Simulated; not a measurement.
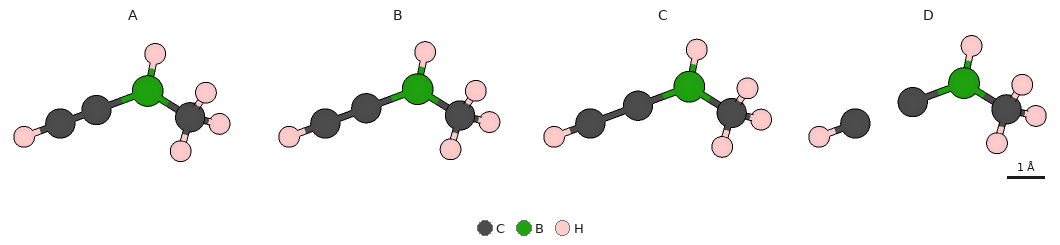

A scan of C3H5B along one coordinate. The picture is a ball-and-stick view, seen at a tilt.

Level of theory: CCSD(T) (def2-TZVPP), on geometries moved rigidly from the minimum at PBE0-D4/def2-TZVP. Coupled cluster with a frozen core. Energies are counted from the PBE0-D4/def2-TZVP minimum geometry at the same level.

What is being scanned?

Answer. The C–C bond length is varied, with the rest of the molecule carried along rigidly. In the frames the distance is 1.064 Å (A), 1.209 Å (B), 1.405 Å (C), 1.693 Å (D). Their energies are 37.1 kcal/mol, 0.0 kcal/mol, 26.0 kcal/mol, 103.2 kcal/mol.

Cost: 10 timed runs behind this (inputs of 9 atoms) took 30 to 37 s of wall time each (median 32 s), on 4 threads (processor not recorded). The program was a development build.
